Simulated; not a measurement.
# Zr3O2: a trial structure relaxed, part 2 of 3

Aim: relax Zr3O2 from this start, Ga3Ni2 type (P-3m1, No. 164), and see where it ends.

DFT PBE, scalar-relativistic, plane waves, PAW. Earlier steps stand in the parts before.

## (3) A loose first relaxation

Contents of input.yaml:

```yaml
crystal:
  lattice:
    - [3.8845141985, 0.0, 0.0]
    - [-1.9422570992, 3.3640879772, 0.0]
    - [0.0, 0.0, 4.6901926643]
  atoms:
    - { symbol: Zr, position: [0.0, 0.0, 0.0] }
    - { symbol: Zr, position: [0.3333333333, 0.6666666667, 0.625] }
    - { symbol: Zr, position: [0.6666666667, 0.3333333333, 0.375] }
    - { symbol: O, position: [0.3333333333, 0.6666666667, 0.138] }
    - { symbol: O, position: [0.6666666667, 0.3333333333, 0.862] }
basis:
  ecutwfc: 420
kpoints:
  mp_grid: { grid: [6, 6, 4] }
hamiltonian:
  xc: pbe
scf:
  occupations: { method: gaussian, width: 0.1 }
  lower_state_search: "off"
output:
  forces: true
  stress: true
  eigenvalues: true
relax:
  adjacent_minimum: "off"
  f_tol: 0.04
  max_steps: 70
  cell: { stress_tol: 0.4 }
```

Command:

```bash
> dft run input.yaml --threads 1 --pin off --max-ram 2560MiB --backend cpu --events-out ev --progress --plain --runs-dir out
```

Output:

```text
Warning: RAYON_NUM_THREADS=1 ignored (pool sized by the plan → 1); use --threads N
Engine: dft, aarch64-unknown-linux-gnu
Pseudopotentials: kind: paw
Pseudopotential: Zr, paw, valence charge 12, recommended cutoff 420 eV (normal), Zr.paw
Pseudopotential: O, paw, valence charge 6, recommended cutoff 420 eV (normal), O.paw
Functional definition: PBE
  parameter kappa = 0.804
  parameter beta = 0.06672455060314922
  exchange = pbe_x(kappa = kappa, mu = beta*pi^2/3)
  correlation = pbe_c(beta = beta)
Crystal: 5 atoms, lattice volume = 61.291 Å³
Basis set: ecut = 420 eV, 1203 PW (Γ), exchange–correlation on 54×54×64 points (8 copies of the dense FFT grid, shifted against one another)
Bands: 29, of which v1, the nominal top of the filled ones, is band 24 counted from 1 (23 counted from 0)
Symmetry: 12 space group operations
Space group: P-3m1 (ITA 164), of the structure as read, at distance tolerance 3.9e-5 Å
k-points: 24 of 144
Non-local potential: Zr, projectors of the file, l = 0: 3, l = 1: 2, l = 2: 2, l = 3: 2
Non-local potential: O, projectors of the file, l = 0: 2, l = 1: 2, l = 2: 1
PAW form: soft (Blöchl's): semilocal exchange-correlation on the pseudo side does not see the compensation charge
PAW one-centre angular grid: Zr, 590 points (default); XC on 64 Gauss nodes
PAW one-centre angular grid: O, 110 points (default); XC on 64 Gauss nodes
Initial density: superposition of atomic densities (neutral atoms: chi_scale 0, normalization atom), corrected by the library's trained network
Initial wavefunctions: pseudopotential atomic-orbital guess
Functional: x = pbe(κ = 0.804, μ = 0.2195149727645171), c = pbe(β = 0.06672455060314922)
SCF iter   1: F=—  HF=-13685.795989 eV  |F-HF|=—  |Δ(HF+E_count)|=         —  Δρ=1.04e-2  dr2=7.08e-2  ethr=1.77e-3  ⟨swp⟩=4.1  Hψ=2851  notcnv=0
preconditioner: auto → Kerker (q_TF=auto, 2.619 Å⁻¹)  [metal: Δε(μ)=0.019 eV  Ē_g=17.448 eV  σ=0.100 eV  W_gap=0.11  n_scr=20 (ndim 8)  ℏωp=30.7 eV  f_vac=0.000  D(μ)=3.35/eV (n_scr^D=22)]
SCF iter   2: F=—  HF=-13685.789257 eV  |F-HF|=—  |Δ(HF+E_count)|=   6.73e-3  Δρ=6.17e-3  dr2=2.90e-2  ethr=1.48e-4  ⟨swp⟩=1.0  Hψ=888  notcnv=0
SCF iter   3: F=—  HF=-13685.782804 eV  |F-HF|=—  |Δ(HF+E_count)|=   6.45e-3  Δρ=3.18e-3  dr2=5.75e-3  ethr=6.05e-5  ⟨swp⟩=2.1  Hψ=934  notcnv=0
SCF iter   4: F=—  HF=-13685.781353 eV  |F-HF|=—  |Δ(HF+E_count)|=   1.45e-3  Δρ=7.99e-4  dr2=4.75e-4  ethr=1.20e-5  ⟨swp⟩=2.0  Hψ=960  notcnv=0
SCF iter   5: F=—  HF=-13685.781222 eV  |F-HF|=—  |Δ(HF+E_count)|=   1.31e-4  Δρ=1.68e-4  dr2=1.71e-5  ethr=9.91e-7  ⟨swp⟩=2.4  Hψ=868  notcnv=0
SCF iter   6: F=—  HF=-13685.781128 eV  |F-HF|=—  |Δ(HF+E_count)|=   9.41e-5  Δρ=4.87e-5  dr2=1.88e-6  ethr=3.57e-8  ⟨swp⟩=2.0  Hψ=1132  notcnv=0
SCF iter   7: F=—  HF=-13685.781128 eV  |F-HF|=—  |Δ(HF+E_count)|=   7.93e-9  Δρ=1.66e-5  dr2=3.10e-7  ethr=3.92e-9  ⟨swp⟩=2.2  Hψ=914  notcnv=0
SCF iter   8: F=-13685.781128 eV  HF=-13685.781128 eV  |F-HF|=1.03e-9  |Δ(HF+E_count)|=   1.75e-8  Δρ=3.21e-6  dr2=3.83e-9  ethr=2.08e-10  ⟨swp⟩=6.3  Hψ=2339  notcnv=0
SCF 1 converged in 8 iterations: F = -13685.781128 eV  dr2 = 3.83e-9
relax step   1: F+E_penalty+E_count = -13685.78112798 eV  Δ(F+E_penalty+E_count) = +0.000e0 eV  max|allowed force component| = 3.550e0 eV/Å  Δτ_max = 0.0000 Å  P = +31.963 GPa  Ω = 61.291 Å³  (8 SCF iters, dr2 threshold 1.00e-7 eV, accepted)
Crystal: 5 atoms, lattice volume = 68.592 Å³
Basis set: ecut = 420 eV, 1347 PW (Γ), exchange–correlation on 54×54×64 points (8 copies of the dense FFT grid, shifted against one another)
Initial density: handed on by an earlier stage of this run
Initial wavefunctions: those handed on with the density
SCF iter   1: F=—  HF=-13687.802873 eV  |F-HF|=—  |Δ(HF+E_count)|=         —  Δρ=4.13e-2  dr2=3.79e0  ethr=3.10e-3  ⟨swp⟩=8.1  Hψ=3045  notcnv=0
preconditioner: auto → Kerker (q_TF=auto, 2.571 Å⁻¹)  [metal: Δε(μ)=0.070 eV  Ē_g=17.260 eV  σ=0.100 eV  W_gap=0.36  n_scr=20 (ndim 8)  ℏωp=29.1 eV  f_vac=0.000  D(μ)=3.34/eV (n_scr^D=22)]
SCF iter   2: F=—  HF=-13687.326284 eV  |F-HF|=—  |Δ(HF+E_count)|=   4.77e-1  Δρ=1.49e-2  dr2=3.83e-1  ethr=3.10e-3  ⟨swp⟩=2.0  Hψ=1050  notcnv=0  defer=8
SCF iter   3: F=—  HF=-13687.253711 eV  |F-HF|=—  |Δ(HF+E_count)|=   7.26e-2  Δρ=7.52e-3  dr2=1.08e-1  ethr=7.99e-4  ⟨swp⟩=2.1  Hψ=826  notcnv=0  defer=8
SCF iter   4: F=—  HF=-13687.221344 eV  |F-HF|=—  |Δ(HF+E_count)|=   3.24e-2  Δρ=2.11e-3  dr2=4.53e-3  ethr=2.26e-4  ⟨swp⟩=2.0  Hψ=1057  notcnv=0  defer=8
SCF iter   5: F=—  HF=-13687.220876 eV  |F-HF|=—  |Δ(HF+E_count)|=   4.68e-4  Δρ=2.10e-3  dr2=2.28e-3  ethr=9.44e-6  ⟨swp⟩=2.0  Hψ=1136  notcnv=0  defer=8
SCF iter   6: F=—  HF=-13687.220371 eV  |F-HF|=—  |Δ(HF+E_count)|=   5.05e-4  Δρ=2.80e-4  dr2=6.22e-5  ethr=4.74e-6  ⟨swp⟩=2.0  Hψ=949  notcnv=0  defer=8
SCF iter   7: F=—  HF=-13687.220409 eV  |F-HF|=—  |Δ(HF+E_count)|=   3.73e-5  Δρ=8.24e-5  dr2=9.49e-6  ethr=1.29e-7  ⟨swp⟩=2.1  Hψ=974  notcnv=0  defer=8
SCF iter   8: F=-13687.220407 eV  HF=-13687.220407 eV  |F-HF|=1.07e-7  |Δ(HF+E_count)|=   1.27e-6  Δρ=1.79e-5  dr2=2.80e-7  ethr=1.04e-9  ⟨swp⟩=5.3  Hψ=3010  notcnv=0
SCF 2 converged in 8 iterations: F = -13687.220407 eV  dr2 = 2.80e-7
relax step   2: F+E_penalty+E_count = -13687.22040733 eV  Δ(F+E_penalty+E_count) = -1.439e0 eV  max|allowed force component| = 9.030e-1 eV/Å  Δτ_max = 0.1189 Å  P = +5.731 GPa  Ω = 68.592 Å³  energy of the carried Pulay correction = -1.856e-2 eV  (8 SCF iters, dr2 threshold 5.00e-7 eV, accepted)
Crystal: 5 atoms, lattice volume = 70.398 Å³
iter 1 solved again at ethr=1.16e-3 eV; its pass at ethr=3.10e-3 eV (dr2=5.56e-1 eV) is discarded
SCF iter   1: F=—  HF=-13687.399979 eV  |F-HF|=—  |Δ(HF+E_count)|=         —  Δρ=1.65e-2  dr2=5.52e-1  ethr=1.16e-3  ⟨swp⟩=1.0  Hψ=3792  notcnv=0
preconditioner: auto → Kerker (q_TF=auto, 2.560 Å⁻¹)  [metal: Δε(μ)=0.083 eV  Ē_g=17.104 eV  σ=0.100 eV  W_gap=0.39  n_scr=20 (ndim 8)  ℏωp=28.7 eV  f_vac=0.000  D(μ)=2.57/eV (n_scr^D=20)]
SCF iter   2: F=—  HF=-13687.330783 eV  |F-HF|=—  |Δ(HF+E_count)|=   6.92e-2  Δρ=5.85e-3  dr2=5.33e-2  ethr=1.15e-3  ⟨swp⟩=2.0  Hψ=904  notcnv=0
preconditioner: auto → Resta (q_TF=auto, 2.560 Å⁻¹)  ε∞=3.8  [insulator: Δε(μ)=0.114 eV  Ē_g=17.120 eV  σ=0.100 eV  W_gap=0.57  n_scr=20 (ndim 8)  ℏωp=28.7 eV  f_vac=0.000  D(μ)=2.29/eV (n_scr^D=20)  ε∞_Penn≈3.8]
SCF iter   3: F=—  HF=-13687.318253 eV  |F-HF|=—  |Δ(HF+E_count)|=   1.25e-2  Δρ=2.28e-3  dr2=5.67e-3  ethr=1.11e-4  ⟨swp⟩=2.1  Hψ=910  notcnv=0
SCF iter   4: F=—  HF=-13687.316417 eV  |F-HF|=—  |Δ(HF+E_count)|=   1.84e-3  Δρ=3.59e-4  dr2=1.05e-4  ethr=1.18e-5  ⟨swp⟩=2.2  Hψ=1050  notcnv=0
SCF iter   5: F=—  HF=-13687.316081 eV  |F-HF|=—  |Δ(HF+E_count)|=   3.36e-4  Δρ=8.34e-5  dr2=3.16e-6  ethr=2.18e-7  ⟨swp⟩=2.1  Hψ=1034  notcnv=0
SCF iter   6: F=—  HF=-13687.316082 eV  |F-HF|=—  |Δ(HF+E_count)|=   4.59e-7  Δρ=4.02e-5  dr2=7.83e-7  ethr=1.04e-9  ⟨swp⟩=6.5  Hψ=3134  notcnv=0
SCF iter   7: F=-13687.316082 eV  HF=-13687.316082 eV  |F-HF|=2.19e-9  |Δ(HF+E_count)|=   1.47e-7  Δρ=5.63e-6  dr2=1.36e-8  ethr=1.04e-9  ⟨swp⟩=4.5  Hψ=2204  notcnv=0
SCF 3 converged in 7 iterations: F = -13687.316082 eV  dr2 = 1.36e-8
relax step   3: F+E_penalty+E_count = -13687.31608181 eV  Δ(F+E_penalty+E_count) = -9.567e-2 eV  max|allowed force component| = 1.238e-1 eV/Å  Δτ_max = 0.0490 Å  P = +1.357 GPa  Ω = 70.398 Å³  energy of the carried Pulay correction = -2.284e-2 eV  (7 SCF iters, dr2 threshold 5.00e-7 eV, accepted)
[... from here on, the SCF cycles and remarks between the steps are left out ...]
relax step   4: F+E_penalty+E_count = -13687.32133152 eV  Δ(F+E_penalty+E_count) = -5.250e-3 eV  max|allowed force component| = 1.060e-1 eV/Å  Δτ_max = 0.0025 Å  P = +0.312 GPa  Ω = 70.879 Å³  energy of the carried Pulay correction = -2.396e-2 eV  (6 SCF iters, dr2 threshold 5.00e-7 eV, accepted)
relax step   5: F+E_penalty+E_count = -13687.33208375 eV  Δ(F+E_penalty+E_count) = -1.075e-2 eV  max|allowed force component| = 3.607e-2 eV/Å  Δτ_max = 0.0113 Å  P = -0.930 GPa  Ω = 71.595 Å³  energy of the carried Pulay correction = -2.561e-2 eV  (6 SCF iters, dr2 threshold 5.00e-7 eV, accepted)
relax step   6: F+E_penalty+E_count = -13687.34372619 eV  Δ(F+E_penalty+E_count) = -1.164e-2 eV  max|allowed force component| = 7.738e-2 eV/Å  Δτ_max = 0.0152 Å  P = -0.529 GPa  Ω = 71.881 Å³  energy of the carried Pulay correction = -2.626e-2 eV  (7 SCF iters, dr2 threshold 5.00e-7 eV, accepted)
relax step   7: F+E_penalty+E_count = -13687.41782542 eV  Δ(F+E_penalty+E_count) = -7.410e-2 eV  max|allowed force component| = 4.217e-1 eV/Å  Δτ_max = 0.0389 Å  P = +1.534 GPa  Ω = 72.459 Å³  energy of the carried Pulay correction = -2.758e-2 eV  (7 SCF iters, dr2 threshold 5.00e-7 eV, accepted)
relax step   8: F+E_penalty+E_count = -13687.45584283 eV  Δ(F+E_penalty+E_count) = -3.802e-2 eV  max|allowed force component| = 5.652e-1 eV/Å  Δτ_max = 0.0518 Å  P = +4.946 GPa  Ω = 73.466 Å³  energy of the carried Pulay correction = -2.984e-2 eV  (7 SCF iters, dr2 threshold 5.00e-7 eV, accepted)
relax step   9: F+E_penalty+E_count = -13687.52748433 eV  Δ(F+E_penalty+E_count) = -7.164e-2 eV  max|allowed force component| = 5.391e-1 eV/Å  Δτ_max = 0.1554 Å  P = -5.708 GPa  Ω = 79.076 Å³  energy of the carried Pulay correction = -4.186e-2 eV  (8 SCF iters, dr2 threshold 5.00e-7 eV, accepted)
relax step  10: F+E_penalty+E_count = -13687.73102936 eV  Δ(F+E_penalty+E_count) = -2.035e-1 eV  max|allowed force component| = 2.426e-1 eV/Å  Δτ_max = 0.1824 Å  P = -2.713 GPa  Ω = 77.753 Å³  energy of the carried Pulay correction = -3.911e-2 eV  (8 SCF iters, dr2 threshold 5.00e-7 eV, accepted)
relax step  11: F+E_penalty+E_count = -13687.85694372 eV  Δ(F+E_penalty+E_count) = -1.259e-1 eV  max|allowed force component| = 4.489e-1 eV/Å  Δτ_max = 0.1955 Å  P = +0.975 GPa  Ω = 77.208 Å³  energy of the carried Pulay correction = -3.796e-2 eV  (8 SCF iters, dr2 threshold 5.00e-7 eV, accepted)
relax step  12: F+E_penalty+E_count = -13687.90898120 eV  Δ(F+E_penalty+E_count) = -5.204e-2 eV  max|allowed force component| = 2.583e-2 eV/Å  Δτ_max = 0.1239 Å  P = +1.072 GPa  Ω = 76.101 Å³  energy of the carried Pulay correction = -3.561e-2 eV  (7 SCF iters, dr2 threshold 5.00e-7 eV, accepted)
relax step  13: F+E_penalty+E_count = -13687.91036889 eV  Δ(F+E_penalty+E_count) = -1.388e-3 eV  max|allowed force component| = 3.265e-3 eV/Å  Δτ_max = 0.0166 Å  P = -0.095 GPa  Ω = 76.765 Å³  energy of the carried Pulay correction = -3.703e-2 eV  (6 SCF iters, dr2 threshold 5.00e-7 eV, accepted)
relax step  14: F+E_penalty+E_count = -13688.30766706 eV  Δ(F+E_penalty+E_count) = -3.973e-1 eV  max|allowed force component| = 3.041e-3 eV/Å  Δτ_max = 0.0000 Å  P = +5.069 GPa  Ω = 76.765 Å³  stress off target by 7.23e0 GPa  SCF on the basis re-selected at this cell (its energy is not comparable with the rows above)  (8 SCF iters)
relax step  15: F+E_penalty+E_count = -13688.42171659 eV  Δ(F+E_penalty+E_count) = -1.140e-1 eV  max|allowed force component| = 4.183e-4 eV/Å  Δτ_max = 0.0008 Å  P = +1.680 GPa  Ω = 80.551 Å³  energy of the carried Pulay correction = -9.897e-3 eV  (7 SCF iters, dr2 threshold 5.00e-7 eV, accepted)
relax step  16: F+E_penalty+E_count = -13688.42101074 eV  Δ(F+E_penalty+E_count) = +7.059e-4 eV  max|allowed force component| = 1.086e-3 eV/Å  Δτ_max = 0.0005 Å  P = -0.882 GPa  Ω = 83.415 Å³  energy of the carried Pulay correction = -2.035e-2 eV  (7 SCF iters, dr2 threshold 5.00e-7 eV, accepted)
relax step  17: F+E_penalty+E_count = -13688.42793385 eV  Δ(F+E_penalty+E_count) = -6.923e-3 eV  max|allowed force component| = 1.086e-3 eV/Å  Δτ_max = 0.0012 Å  P = -0.012 GPa  Ω = 82.469 Å³  energy of the carried Pulay correction = -1.657e-2 eV  (6 SCF iters, dr2 threshold 5.00e-7 eV, accepted)
Basis set: ecut = 420 eV, 1609 PW (Γ), exchange–correlation on 72×72×60 points (8 copies of the dense FFT grid, shifted against one another)
iter 1 solved again at ethr=1.78e-7 eV; its pass at ethr=3.10e-3 eV (dr2=8.54e-5 eV) is discarded
SCF iter   1: F=—  HF=-13688.447261 eV  |F-HF|=—  |Δ(HF+E_count)|=         —  Δρ=6.31e-4  dr2=5.51e-5  ethr=1.78e-7  ⟨swp⟩=3.0  Hψ=4411  notcnv=0
preconditioner: auto → Kerker (q_TF=auto, 2.493 Å⁻¹)  [metal: Δε(μ)=0.040 eV  Ē_g=7.490 eV  σ=0.100 eV  W_gap=0.22  n_scr=20 (ndim 8)  ℏωp=20.0 eV  f_vac=0.000  D(μ)=3.23/eV (n_scr^D=26)]
SCF iter   2: F=—  HF=-13688.447206 eV  |F-HF|=—  |Δ(HF+E_count)|=   5.49e-5  Δρ=3.06e-4  dr2=1.66e-5  ethr=1.15e-7  ⟨swp⟩=2.0  Hψ=900  notcnv=0
SCF iter   3: F=—  HF=-13688.447235 eV  |F-HF|=—  |Δ(HF+E_count)|=   2.90e-5  Δρ=1.45e-4  dr2=2.35e-6  ethr=3.46e-8  ⟨swp⟩=2.0  Hψ=828  notcnv=0
SCF iter   4: F=—  HF=-13688.447246 eV  |F-HF|=—  |Δ(HF+E_count)|=   1.10e-5  Δρ=4.97e-6  dr2=1.70e-8  ethr=4.90e-9  ⟨swp⟩=2.0  Hψ=908  notcnv=0
SCF iter   5: F=-13688.447246 eV  HF=-13688.447246 eV  |F-HF|=1.40e-9  |Δ(HF+E_count)|=   4.34e-9  Δρ=1.07e-6  dr2=2.43e-9  ethr=6.67e-12  ⟨swp⟩=4.3  Hψ=2326  notcnv=0
SCF 18 converged in 5 iterations: F = -13688.447246 eV  dr2 = 2.43e-9
relax step  18: F+E_penalty+E_count = -13688.44724570 eV  Δ(F+E_penalty+E_count) = -1.931e-2 eV  max|allowed force component| = 1.085e-3 eV/Å  Δτ_max = 0.0000 Å  P = +0.034 GPa  Ω = 82.469 Å³  stress off target by 9.73e-2 GPa  SCF on the basis re-selected at this cell (its energy is not comparable with the rows above)  (5 SCF iters)
basis re-selected at this cell: Δ(F+E_penalty+E_count) = -1.931e-2 eV, ΔP = +0.046 GPa vs the last step (what re-selecting the basis moved, of the pressure what is left beyond the Pulay correction that the steps carried, after the strain that the cell walked since its last selection, with what the two solves' SCF thresholds leave and, on support functions, any second-order correction that the steps lacked; it is no measure of the basis error at this ecutwfc). The dense FFT grid was sized anew with the basis: this SCF ran on 36×36×30 points, the steps before it on 32×32×30, so part of this shift can come from that change (see relax.cell in the input reference). This SCF's stress stands 9.73e-2 GPa from its target on what of the cell is left free (relax.cell.stress_tol is 4.00e-1 GPa) and its largest allowed force component is 1.09e-3 eV/Å (relax.f_tol is 4.00e-2 eV/Å): within both
SCF converged after 5 iterations
Free energy (F): -13688.447246 eV
Harris-Foulkes:  -13688.447246 eV  (|F-HF|=1.40e-9)
Internal energy: -13688.431120 eV  (E = F + TS)
E sigma→0 (E₀):  -13688.439183 eV
Entropy (-TS):   -0.016125 eV (-3.225 meV/atom)
Fermi energy:    13.633789 eV
--- Per-component energies (eV) ---
  E_band       = -280.829238
  E_kinetic    = 1351.181200
  E_local      = -2563.368376  (includes V_loc(G=0)·N_el)
  E_nonlocal   = 336.752258
  E_hartree    = 834.148652
  E_xc         = -633.058342
  E_vxc        = -761.890614  (∫ρ·V_xc dr)
  E_paw        = -9177.728398  (= ΣΔE_a)
  E_vpaw       = -311.806542  (= ΣTr[D̂ρ^β])
  E_aug_tail   = 0.004854  (compensation charges beyond the density's cutoff)
  E_ewald      = -3836.362967
  E_smearing   = -0.016125  (= −TS)
  E_closure    = -0.000000  (closes the sum)
  Σ components = -13688.447246   (vs F -13688.447246, Δ=0.00e0)
--- Forces (eV/Å), atoms counted from 1 ---
  atom   1  Zr     0.00000000    -0.00000000     0.00000000
  atom   2  Zr     0.00000000    -0.00000000     0.00108547
  atom   3  Zr    -0.00000000     0.00000000    -0.00108547
  atom   4  O     -0.00000000     0.00000000     0.00064997
  atom   5  O      0.00000000    -0.00000000    -0.00064997
  max |Σ_I F_I| component: 9.25e-18 eV/Å
--- Stress (GPa, compression-positive) ---
        0.097336      -0.000000      -0.000000
       -0.000000       0.097336      -0.000000
       -0.000000      -0.000000      -0.092436
  P = ⅓ Tr σ = 0.0341 GPa (0.341 kbar)
--- Band table (eV; the first three rows and the last of 24) ---
  k-point 0: bands = ["-36.4540", "-35.1635", "-34.8262", "-14.5234", "-14.5234", "-14.1972", "-13.7021", "-13.7021", "-13.4559", "-13.1717", "-12.6010", "-12.6010", "-6.2035", "-5.4143", "7.8016", "7.8016", "9.2779", "9.7624", "9.8140", "9.8140", "10.3309", "13.6065", "13.6065", "13.6482", "13.6482", "13.7991", "13.7991", "14.5455", "14.9403"]
  k-point 1: bands = ["-36.4527", "-35.1615", "-34.8239", "-14.5172", "-14.5172", "-14.2065", "-13.6995", "-13.6959", "-13.6959", "-13.3676", "-12.6032", "-12.6032", "-5.4931", "-4.7734", "7.3360", "7.3360", "8.0857", "8.7340", "9.5382", "9.5382", "9.7883", "12.4098", "12.4098", "14.5770", "14.5770", "14.8752", "15.2322", "15.2322", "15.6866"]
  k-point 2: bands = ["-36.4514", "-35.1595", "-34.8215", "-14.5110", "-14.5110", "-14.2034", "-13.9313", "-13.6896", "-13.6896", "-13.5467", "-12.6054", "-12.6054", "-4.7242", "-4.0776", "6.6190", "6.9593", "6.9593", "7.3359", "9.2914", "9.2914", "10.4423", "11.9740", "11.9740", "14.6436", "14.8285", "14.8285", "15.8523", "15.8523", "15.8582"]
  k-point 23: bands = ["-36.4509", "-34.9930", "-34.9930", "-14.5683", "-14.5683", "-14.2784", "-13.7565", "-13.6891", "-13.6891", "-13.1536", "-13.1536", "-12.4342", "-4.3884", "-4.3884", "6.5462", "6.9408", "6.9408", "8.2440", "8.2440", "9.8702", "11.4297", "12.2448", "12.2448", "13.9023", "13.9023", "14.5481", "14.5481", "14.9641", "15.6291"]
--- Relaxed structure (16 steps of the walk, 16 accepted, 2 SCFs on fresh bases) ---
  F+E_penalty+E_count = -13688.44724570 eV   max|allowed force component| = 1.085e-3 eV/Å   (the final SCF, on the basis selected at the relaxed cell)
  cell:  # Å, volume = 82.4694 Å³
    - [4.8220648880019406, -3.5834932809040455e-11, -1.9101375406253522e-32]
    - [-2.4110324439699364, 4.176030691724562, 2.642161854891559e-32]
    - [-2.3063149271843724e-32, 2.352135753552274e-32, 4.0953995528525375]
  atoms:
    - { symbol: Zr, position: [6.21250565599535e-35, -1.0877441134324576e-34, -5.917790078623854e-19] }
    - { symbol: Zr, position: [0.3333333333333333, 0.6666666666666666, 0.4998005957131379] }
    - { symbol: Zr, position: [0.6666666666666667, 0.3333333333333333, 0.5001994042868622] }
    - { symbol: O, position: [0.3333333333333333, 0.6666666666666666, -0.00019264994688070425] }
    - { symbol: O, position: [0.6666666666666667, 0.3333333333333333, 1.0001926499468807] }
```

Run time: 48 s. Hardware: 1 thread of Arm Neoverse V2, shared host; peak memory 0.37 GiB.

Step by step:

| step | energy from step 1 (eV/cell) | largest force component (eV/Å) | pressure (GPa) | volume (Å³) |
| --- | --- | --- | --- | --- |
| 1 | 0.0000 | 3.5500 | 31.96 | 61.29 |
| 2 | -1.4393 | 0.9030 | 5.73 | 68.59 |
| 3 | -1.5350 | 0.1238 | 1.36 | 70.40 |
| 4 | -1.5402 | 0.1060 | 0.31 | 70.88 |
| 5 | -1.5510 | 0.0361 | -0.93 | 71.60 |
| 6 | -1.5626 | 0.0774 | -0.53 | 71.88 |
| 7 | -1.6367 | 0.4217 | 1.53 | 72.46 |
| 8 | -1.6747 | 0.5652 | 4.95 | 73.47 |
| 9 | -1.7464 | 0.5391 | -5.71 | 79.08 |
| 10 | -1.9499 | 0.2426 | -2.71 | 77.75 |
| 11 | -2.0758 | 0.4489 | 0.97 | 77.21 |
| 12 | -2.1279 | 0.0258 | 1.07 | 76.10 |
| 13 | -2.1292 | 0.0033 | -0.09 | 76.76 |
| 14 | -2.5265 | 0.0030 | 5.07 | 76.76 |
| 15 | -2.6406 | 0.0004 | 1.68 | 80.55 |
| 16 | -2.6399 | 0.0011 | -0.88 | 83.42 |
| 17 | -2.6468 | 0.0011 | -0.01 | 82.47 |
| 18 | -2.6661 | 0.0011 | 0.03 | 82.47 |

Step 1 is the start. Steps 14, 18 each repeat the geometry before them on a plane-wave basis chosen anew, so the energy can jump there without any move.

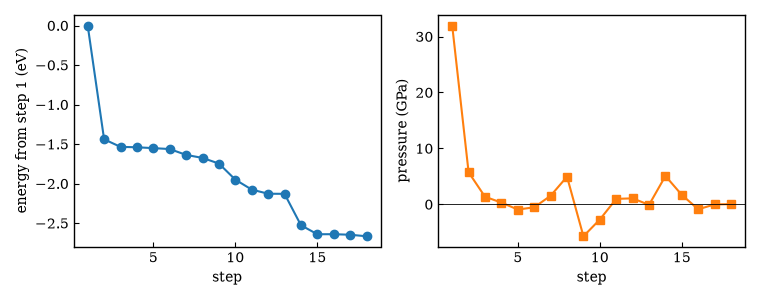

Energy and pressure along the relaxation.

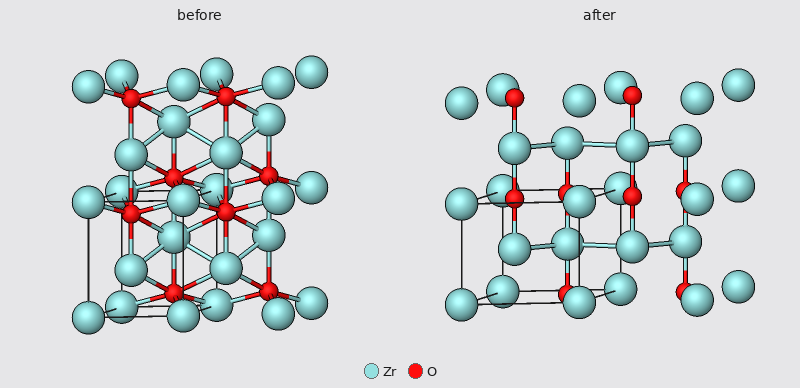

Before and after, at one scale.

|  | before | after | change |
| --- | --- | --- | --- |
| a (Å) | 3.885 | 4.822 | +24.1 % |
| b (Å) | 3.885 | 4.822 | +24.1 % |
| c (Å) | 4.690 | 4.095 | -12.7 % |
| volume (Å³/atom) | 12.26 | 16.49 | +34.6 % |
| shortest distance (Å) | 2.284 | 2.048 | -10.4 % |
| space group (0.01 Å) | P-3m1 | P6/mmm | changed |

Forces and stress were held to the start's 12 operations: a distortion of lower symmetry was not tested.

(Continued in part 3 of 3.)
